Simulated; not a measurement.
# What other settings do to the phonons of (CdS)2(CdSe)2 [001] superlattice, started as zinc blende, part 2 of 2

Wanted: the effect of changed and faulty phonon settings on (CdS)2(CdSe)2 [001] superlattice, started as zinc blende.

DFT LDA, scalar-relativistic, plane waves, PAW.

So far: The starting structure; Zone-centre response.

The structure was built from a prototype and need not be the compound's stable phase.

### Step 2. Zone-centre response (continued)

Without the LO-TO term. Patterns of degenerate modes are one choice out of their space. Modes at Γ, with each element's share of the kinetic energy:

```csv
mode,frequency (cm⁻¹),symmetry,Cd %,S %,Se %
1,0.0,acoustic,67,10,24
2,0.0,acoustic,67,10,24
3,0.0,acoustic,67,10,24
4,38.1,E,70,1,29
5,38.1,E,70,1,29
6,43.2,E,77,9,15
7,43.2,E,77,9,15
8,52.4,E,85,13,2
9,52.4,E,85,13,2
10,97.2,A1,74,6,20
11,98.0,B2,78,7,15
12,147.0,B2,100,0,0
13,180.3,E,38,0,62
14,180.3,E,38,0,62
15,188.0,E,31,0,68
16,188.0,E,31,0,68
17,190.8,B2,39,5,56
18,196.6,A1,19,2,80
19,253.4,E,18,81,1
20,253.4,E,18,81,1
21,262.4,B2,16,78,5
22,275.6,E,14,86,0
23,275.6,E,14,86,0
24,284.6,A1,7,93,0
```

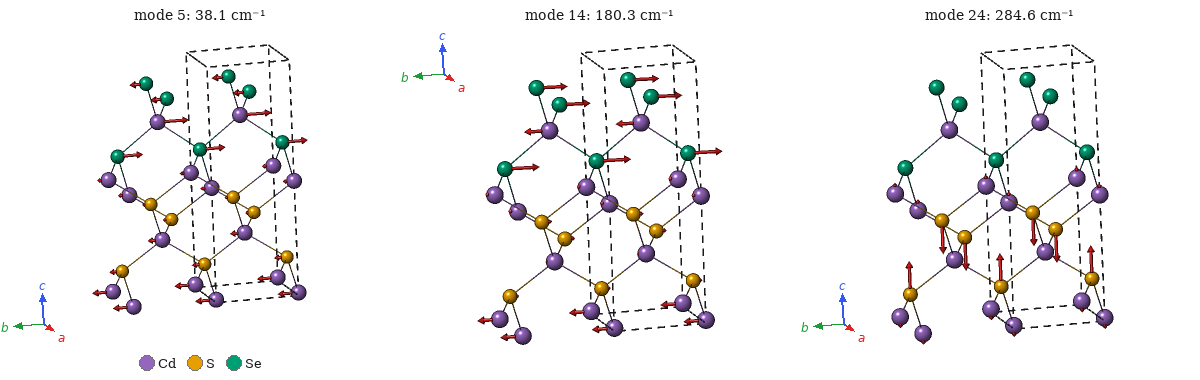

Displacement patterns of modes 5, 14 and 24 at Γ; arrows are exaggerated. 1×2×1 cells are drawn. Some periodic images of atoms are drawn too.

Before it was imposed, the acoustic sum rule was missed by 3.4e-5 eV/Å² and the charge sum rule by 0.047 e. The charge miss is large and points to the mesh or the basis. The lowest optical mode is real, 38.1 cm⁻¹.

The log warns of the k mesh: “the force constants stand on the 8×8×2 k-mesh, whose period is 7.82 times the interband length at k = (0.0000, 0.0000, 0.0000), direct gap 0.614 eV, under 14: take them and everything formed from them as unconverged”.

### Step 3. Test: a typed displacement of 0.002 Å

The change under test: a typed displacement of 0.002 Å. A short step drowns in force noise and a long one picks up anharmonic terms. Against the base run the input also has finite displacements, to which this key belongs, in place of linear response, in the unit cell, no field response and no Raman tensors.

input.yaml

```yaml
crystal:
  lattice:
    - [2.9420529536, 2.9420529536, 0.0]
    - [-2.9420529536, 2.9420529536, 0.0]
    - [0.0, 0.0, 11.748986164]
  atoms:
    - { symbol: Cd, position: [0.0, 0.0, 0.0128495767] }
    - { symbol: Cd, position: [0.5, 0.5, 0.25] }
    - { symbol: Cd, position: [0.0, 0.0, 0.4871504233] }
    - { symbol: Cd, position: [0.5, 0.5, 0.75] }
    - { symbol: S, position: [0.5, 0.0, 0.1314939835] }
    - { symbol: S, position: [1.0, 0.5, 0.3685060165] }
    - { symbol: Se, position: [0.5, 0.0, 0.6185995244] }
    - { symbol: Se, position: [1.0, 0.5, 0.8814004756] }
kpoints:
  mp_grid: { grid: [8, 8, 2] }
hamiltonian:
  xc: lda
scf:
  occupations: { method: fixed }
output:
  eigenvalues: true
phonons:
  method: fd
  supercell: [1, 1, 1]
  amplitude: 0.002
```

The run is started by

```
dft run input.yaml --threads 4 --pin off --max-ram 14336MiB --backend cpu --events-out ev --progress --plain --runs-dir out
```

Numbers of over 12 decimals in the logs are rounded to 6 here.

What it wrote:

```text
[...]
Crystal: 8 atoms, lattice volume = 203.391 Å³
Basis set: ecut = 420 eV, 3943 PW (Γ)
Bands: 75, of which v1, the nominal top of the filled ones, is band 62 counted from 1 (61 counted from 0)
Symmetry: 8 space group operations
k-points: 30 of 128
[...]
SCF iter   1: F=—  HF=-44981.762563 eV  |F-HF|=—  |Δ(HF+E_count)|=         —  Δρ=7.86e-3  dr2=1.12e-1  ethr=1.77e-3  ⟨swp⟩=5.0  Hψ=6753  notcnv=0  defer=316
[...]
SCF iter  11: F=-44981.727652 eV  HF=-44981.727652 eV  |F-HF|=0.00e0  |Δ(HF+E_count)|=  3.64e-11  Δρ=1.18e-7  dr2=2.22e-11  ethr=1.00e-12  ⟨swp⟩=10.9  Hψ=11147  notcnv=0
SCF 1 converged in 11 iterations: F = -44981.727652 eV  dr2 = 2.22e-11
[...]
Symmetry: 1 space group operations
k-points: 68 of 128 (time reversal used)
[...]
iter 1 solved again at ethr=4.30e-8 eV; its pass at ethr=3.10e-3 eV (dr2=5.34e-5 eV) is discarded
[...]
SCF iter   7: F=-44981.727640 eV  HF=-44981.727640 eV  |F-HF|=0.00e0  |Δ(HF+E_count)|=  7.28e-12  Δρ=3.59e-8  dr2=3.79e-12  ethr=1.00e-12  ⟨swp⟩=5.0  Hψ=20623  notcnv=0
SCF 2 converged in 7 iterations: F = -44981.727640 eV  dr2 = 3.79e-12
[...]
SCF iter   8: F=-44981.727639 eV  HF=-44981.727639 eV  |F-HF|=7.28e-12  |Δ(HF+E_count)|=    0.00e0  Δρ=2.16e-8  dr2=1.21e-12  ethr=1.00e-12  ⟨swp⟩=5.0  Hψ=18138  notcnv=0
SCF 3 converged in 8 iterations: F = -44981.727639 eV  dr2 = 1.21e-12
[...]
SCF iter   7: F=-44981.727640 eV  HF=-44981.727640 eV  |F-HF|=7.28e-12  |Δ(HF+E_count)|=    0.00e0  Δρ=3.45e-8  dr2=3.58e-12  ethr=1.00e-12  ⟨swp⟩=4.0  Hψ=21453  notcnv=0
SCF 4 converged in 7 iterations: F = -44981.727640 eV  dr2 = 3.58e-12
[...]
SCF iter   4: F=-44981.727639 eV  HF=-44981.727639 eV  |F-HF|=1.46e-11  |Δ(HF+E_count)|=  7.28e-12  Δρ=1.38e-8  dr2=7.00e-13  ethr=1.00e-12  ⟨swp⟩=4.6  Hψ=17623  notcnv=0
SCF 5 converged in 4 iterations: F = -44981.727639 eV  dr2 = 7.00e-13
[...]
SCF iter   7: F=-44981.727637 eV  HF=-44981.727637 eV  |F-HF|=1.46e-11  |Δ(HF+E_count)|=    0.00e0  Δρ=3.79e-8  dr2=3.09e-12  ethr=1.00e-12  ⟨swp⟩=4.0  Hψ=21500  notcnv=0
SCF 6 converged in 7 iterations: F = -44981.727637 eV  dr2 = 3.09e-12
[...]
SCF iter   4: F=-44981.727637 eV  HF=-44981.727637 eV  |F-HF|=0.00e0  |Δ(HF+E_count)|=    0.00e0  Δρ=9.60e-9  dr2=3.76e-13  ethr=1.00e-12  ⟨swp⟩=4.2  Hψ=16912  notcnv=0
SCF 7 converged in 4 iterations: F = -44981.727637 eV  dr2 = 3.76e-13
[...]
SCF iter   8: F=-44981.727636 eV  HF=-44981.727636 eV  |F-HF|=1.46e-11  |Δ(HF+E_count)|=    0.00e0  Δρ=1.79e-8  dr2=6.62e-13  ethr=1.00e-12  ⟨swp⟩=5.0  Hψ=20451  notcnv=0
SCF 8 converged in 8 iterations: F = -44981.727636 eV  dr2 = 6.62e-13
[...]
SCF iter   4: F=-44981.727638 eV  HF=-44981.727638 eV  |F-HF|=2.91e-11  |Δ(HF+E_count)|=    0.00e0  Δρ=1.79e-8  dr2=7.80e-13  ethr=1.00e-12  ⟨swp⟩=5.0  Hψ=19444  notcnv=0
SCF 9 converged in 4 iterations: F = -44981.727638 eV  dr2 = 7.80e-13
SCF converged after 11 iterations
Free energy (F): -44981.727652 eV
[...]
Internal energy: -44981.727652 eV  (E = F + TS)
E sigma→0 (E₀):  -44981.727652 eV
Fermi energy:    7.539897 eV
[...]
--- Forces (eV/Å), atoms counted from 1 ---
  atom   1  Cd    -0.00000000    -0.00000000     0.00052079
  atom   2  Cd    -0.00000000     0.00000000     0.00000000
  atom   3  Cd     0.00000000     0.00000000    -0.00052079
  atom   4  Cd    -0.00000000     0.00000000     0.00000000
  atom   5  S     -0.00000000    -0.00000000     0.00000845
  atom   6  S     -0.00000000    -0.00000000    -0.00000845
  atom   7  Se    -0.00000000    -0.00000000     0.00059462
  atom   8  Se    -0.00000000     0.00000000    -0.00059462
  max |Σ_I F_I| component: 6.83e-24 eV/Å
--- Band table (eV; the first three rows and the last of 30) ---
  k-point 0: bands = [... 58 lower, 6.4439, 7.4774, 7.5399, 7.5399, 8.1537, 10.5310, 10.8149, 10.8282, ... 9 higher]
  k-point 1: bands = [... 58 lower, 6.9785, 6.9785, 7.3163, 7.3163, 9.4544, 9.5332, 10.7054, 10.8447, ... 9 higher]
  k-point 2: bands = [... 58 lower, 6.4913, 6.6829, 7.2787, 7.4994, 8.9672, 10.7662, 10.8728, 10.9589, ... 9 higher]
  k-point 29: bands = [... 58 lower, 5.2917, 5.3401, 5.3775, 5.3775, 11.1790, 11.1790, 11.4531, 11.4531, ... 9 higher]
--- Phonons: 8 displaced members + reference (amplitude 0.002 Å, Σ member SCF iterations 49) ---
  symmetry images taken by strict's conditions (phonons.symmetry_images: auto; settled by no image being taken that strict refuses)
  ASR residual: 4.392e-4 → 0.000e0 eV/Å²; symmetrization residual: 4.050e-5 eV/Å²
  largest component of a force at the reference: 5.9e-4 eV/Å
[...]
density of states and harmonic sums: on the 15×15×6 q-mesh, interpolated from the force constants of a 1×1×1 supercell (no non-analytic term)
  largest difference from the sums on the solved wave vectors: F 3.50e-1 eV, S 6.08e-4 and C_V 2.58e-4 eV/K
  zero-point energy: 0.227957 eV/cell   skipped modes (ω ≤ 0): 3   left out of the sums: 9.26e-5 of the cell's modes: C_V's classical limit lies that fraction below 3 k_B per atom; for a crystal, a wire or a layer, F and S can be off by more, and a phonons.interpolated_qmesh denser along its periods is the remedy for the sampling
```

The job ended after 2.3 min (4 threads of Arm Neoverse V2, shared host; peak memory 1.1 GiB; 9 min of CPU time).

This step gave:

```
sum-rule residual before enforcement : 4.39e-4 eV/Å²
```

Without the LO-TO term. Patterns of degenerate modes are one choice out of their space. The modes at Γ (shares of kinetic energy by element, %):

(Unchanged from step 2.)

With finite displacements and a typed displacement of 0.002 Å in place of linear response, the modes at Γ move by less than 0.1 cm⁻¹.

### Step 4. Outcome

```
highest optical mode at the zone centre (no LO-TO term), base                            : 285 cm⁻¹
lowest optical zone-centre mode, base                                                    : 38.1 cm⁻¹
highest optical mode at the zone centre (no LO-TO term), a typed displacement of 0.002 Å : 285 cm⁻¹
lowest optical zone-centre mode, a typed displacement of 0.002 Å                         : 38.1 cm⁻¹
```

**Reading.** With finite displacements and a typed displacement of 0.002 Å in place of linear response, the modes at Γ move by less than 0.1 cm⁻¹. With the field response the log warns that the k mesh is coarse for the force constants too, so the frequencies may not be converged. In at least one run the field response is not settled by the k meshes in reach, so its dielectric tensor, Born charges and longitudinal modes are rough. The program warns that the Raman tensors are not converged in the k mesh, so the intensities are rough. The starting cell was built on a prototype and not taken from a measurement, so the phase need not exist. These are harmonic frequencies at zero temperature: anharmonic shifts, linewidths and thermal expansion are left out.

[Logs are printed without paths, hosts, clocks, repeated set-up lines and the standing remarks that a program may print on its own settings, such as how far it seeks lower states.]

[Hosts, paths, dates, database ids (printed as entryN), source tags and the programs' standing remarks are cut or masked in the printed files.]
